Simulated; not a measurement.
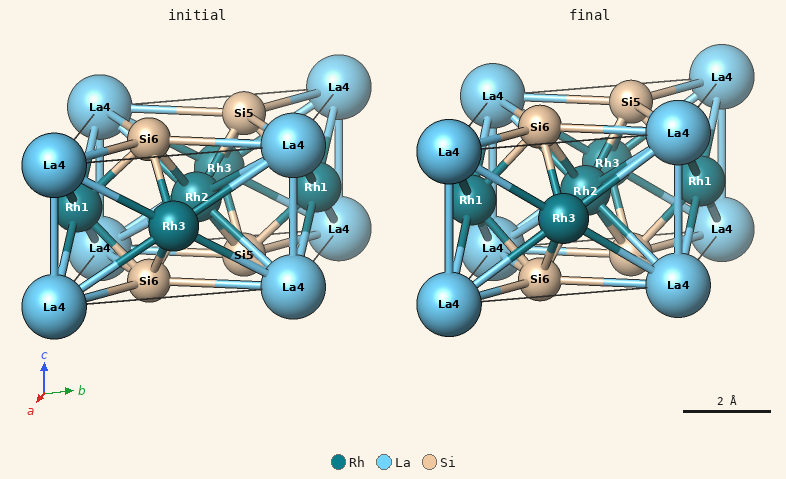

The structure of solid LaSi2Rh3 (a generated structure, set up in P6/mmm) before (left) and after (right) a relaxation, at one scale.

A ball-and-stick model of the cell of the calculation, seen slightly off an axis.

The start is a swapped structure.

Computed with DFT, PAW plane waves, r2SCAN. Set-up: plane-wave cutoff 500 eV; k-point mesh 7 × 7 × 10; occupations fermi dirac; smearing width 0.1 eV; no spin polarisation; cell and atoms relaxed; force threshold 0.03 eV/Å; at most 60 steps.

What changed between the two?

The atoms keep their places relative to the cell (all moves are under 0.005 Å). The volume changes by −0.9 %, with a = b 5.874 → 5.628 Å (−4.2 %), c 3.365 → 3.632 Å (+7.9 %). Among the contacts that change: La4–La4 3.365 → 3.632 Å, La4–Si5 3.391 → 3.250 Å, Rh1–Rh2 2.937 → 2.814 Å, Rh1–Si5 2.389 → 2.437 Å. The space group stays P6/mmm (No. 191). Over 4 accepted moves (5 points after the start) the energy falls by 0.459 eV per cell of the calculation. All forces vanish by symmetry, so only the cell relaxes. The pressure goes from 0.86 to −0.01 GPa. At 1 point the geometry stayed and the basis and grid were re-selected for the new cell (energy shift of 0.3 meV per cell of the calculation at most each time). Cost: 94 s on 2 threads of AMD EPYC 7B13 (Zen 3), with other jobs on the host, peak memory 0.86 GiB.
